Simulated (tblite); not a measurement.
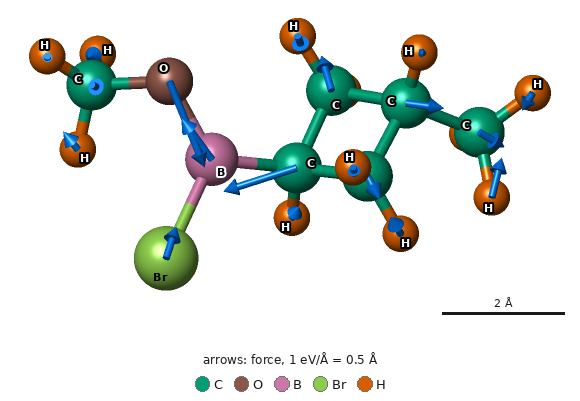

Starting geometry of C6H12BBrO with the computed forces as blue arrows. A ball-and-stick model, seen at a tilt.

All numbers below come from GFN2-xTB geometry optimisation, gas phase (tblite). 

Q: What follows when this structure is relaxed?

A: It isn't relaxed: the largest force vector, on the O atom, is 3.12 eV/Å. The final displacements have little in common with the starting forces (cosine between the two patterns 0.22). Over 130 geometry steps the energy falls by 33.2 kcal/mol. The largest move after the best rigid fit is that of an H atom, 1.12 Å. By element the largest moves are H 1.12 Å, O 0.82 Å, Br 0.57 Å, B 0.51 Å, C 0.28 Å. Among the contacts that change: B–O 1.467 → 1.315 Å, B–Br 1.992 → 1.925 Å, C–H 1.130 → 1.088 Å, C–C 1.518 → 1.553 Å. Bond angles that change, for instance: C–O–B 110.5° → 129.6°, C–C–C 108.4° → 113.9°, H–C–H 114.3° → 108.9°. Among other motions, torsion angles change about B–O by about 60°, C–C by about 55°. The run took 0.94 s on 1 thread of Arm Neoverse V2 (shared host).
